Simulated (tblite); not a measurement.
```xyz
25
charge 0, multiplicity 1
O     2.5226   -2.5533    0.3233
C     3.1152   -1.5401    0.5542
O     2.6914   -0.3061    0.3730
C     1.3778   -0.1217   -0.1550
C     1.2021    1.1380   -1.0093
C    -0.1380    1.3940   -0.2915
C    -1.3434    0.8849   -1.0812
C    -2.3775    0.2265   -0.1733
C    -1.7494   -0.9733    0.5270
C    -0.6622   -0.5041    1.4883
C     0.3344    0.4369    0.8289
H     4.1414   -1.5037    0.9611
H     1.0596   -1.0444   -0.6444
H     1.1670    0.9982   -2.0872
H     1.9603    1.8769   -0.7614
H    -0.3095    2.4200    0.0353
H    -1.0144    0.1455   -1.8141
H    -1.7949    1.7143   -1.6294
H    -2.7304    0.9430    0.5715
H    -3.2346   -0.0920   -0.7693
H    -1.3264   -1.6478   -0.2198
H    -2.5068   -1.5280    1.0835
H    -1.1361    0.0226    2.3208
H    -0.1263   -1.3631    1.8983
H     0.8671    1.0010    1.5985
```

Describe the molecule in this file.

The molecule is C9H14O2. SMILES: `O=CO[C@@H]1C[C@H]2CCCC[C@H]21`. Independent rings (smallest set): 1 of 4 members, 1 of 6 members. Among its groups: ester. The point group is C1. Coordination, clear cases only: 1 C trigonal planar; 1 O bent; 4 C tetrahedral.

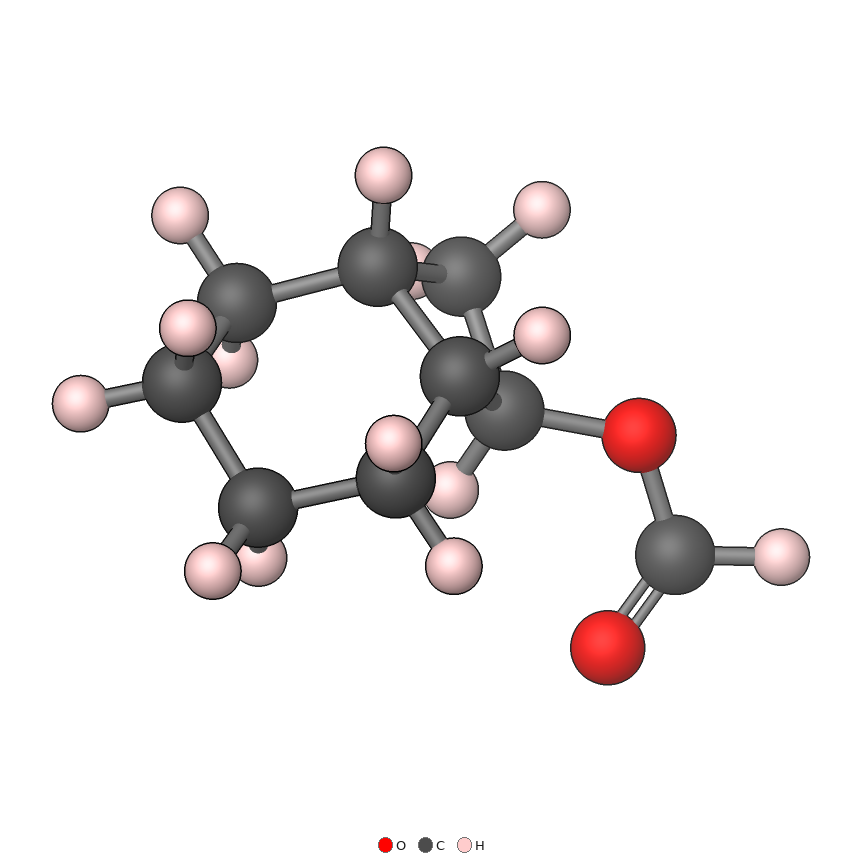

Simulated data, not a measurement (program: tblite).

Timing: the GFN2-xTB harmonic vibrations run behind this (25 atoms in its input) took 0.84 s of wall time on 2 threads of Intel Xeon 6975P-C, with a peak memory of 0.18 GiB. The host was shared, so the time is rough.
